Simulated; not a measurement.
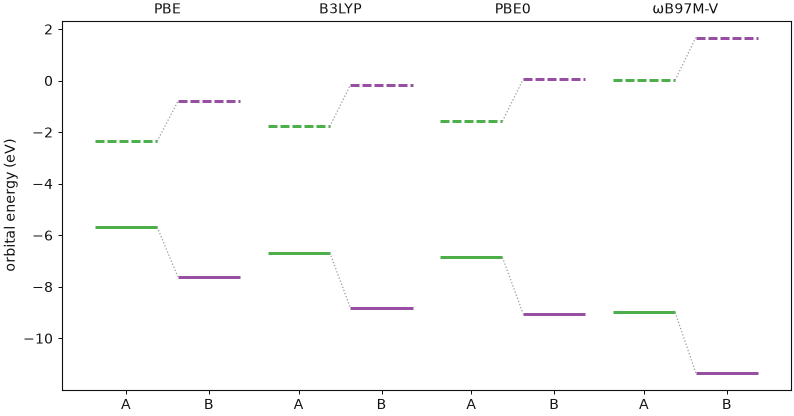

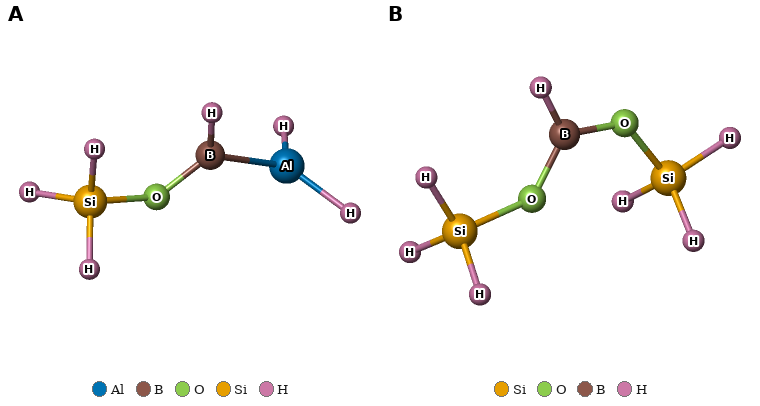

One change: A, AlBSiH₆O (SMILES [AlH2][BH]O[SiH3]), becomes B, BSi₂H₇O₂ (SMILES [SiH3]OBO[SiH3]). AlH₂ on B is replaced by SiH₃O (bound through O). HOMO (solid) and LUMO (dashed) computed in def2-TZVPP at PBE0-D4/def2-TZVP geometries, both minima by their frequencies, gas phase. Empty levels above zero depend strongly on the basis.

What does the change do to HOMO and LUMO?

Answer. PBE: the HOMO falls by 1.93 eV, the LUMO rises by 1.55 eV, and the separation goes from 3.33 to 6.80 eV. B3LYP: the HOMO falls by 2.15 eV, the LUMO rises by 1.61 eV, and the separation goes from 4.90 to 8.66 eV. PBE0: the HOMO falls by 2.19 eV, the LUMO rises by 1.63 eV, and the separation goes from 5.28 to 9.10 eV. ωB97M-V: the HOMO falls by 2.35 eV, the LUMO rises by 1.66 eV, and the separation goes from 9.01 to 13.02 eV.

Do the functionals agree on the effect?

Answer. They agree on the direction for both levels; the HOMO shift lies between −2.35 and −1.93 eV and the LUMO shift between 1.55 and 1.66 eV, while the separations themselves differ by up to 6.2 eV between functionals.

Known limits of this run: one conformer of each flexible molecule.
